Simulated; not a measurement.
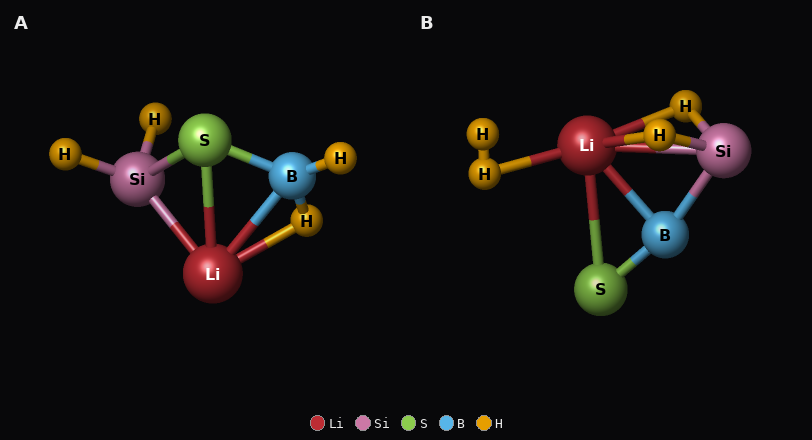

2 stationary structures of one formula. Geometries: PBE0-D4/def2-TZVP. Electronic energies: B3LYP-D4/def2-TZVPP, without zero-point energy. No frequency run is at hand to confirm each as a minimum. Each is one conformer, not always the lowest.

> Which is lowest in energy, and by how much?

A is lowest (C1); B lies 103.8 kJ/mol above it (C1).

Give E(B) − E(A) in kJ/mol at these levels too: PBE0-D4/def2-TZVP; B3LYP-D4/def2-TZVPP; ωB97M-V/def2-TZVPP; r2SCAN-D4/def2-TZVPP; PBE0-D4/def2-TZVPP; RHF-CCSD(T) (frozen core)/def2-TZVPP; PBE-D4/def2-TZVPP.

```tsv
level	E(B) − E(A) (kJ/mol)
PBE0-D4/def2-TZVP	+111.8
B3LYP-D4/def2-TZVPP	+103.8
ωB97M-V/def2-TZVPP	+100.7
r2SCAN-D4/def2-TZVPP	+96.5
PBE0-D4/def2-TZVPP	+108.7
RHF-CCSD(T) (frozen core)/def2-TZVPP	+94.7
PBE-D4/def2-TZVPP	+94.4
```

Time and hardware: 14 timed runs behind this (inputs of 8 atoms) needed 2.3 to 71 s of wall time each (median 5.1 s), on 2 threads of Arm Neoverse V2. The hosts were shared, so the times are rough. The program was a development build.
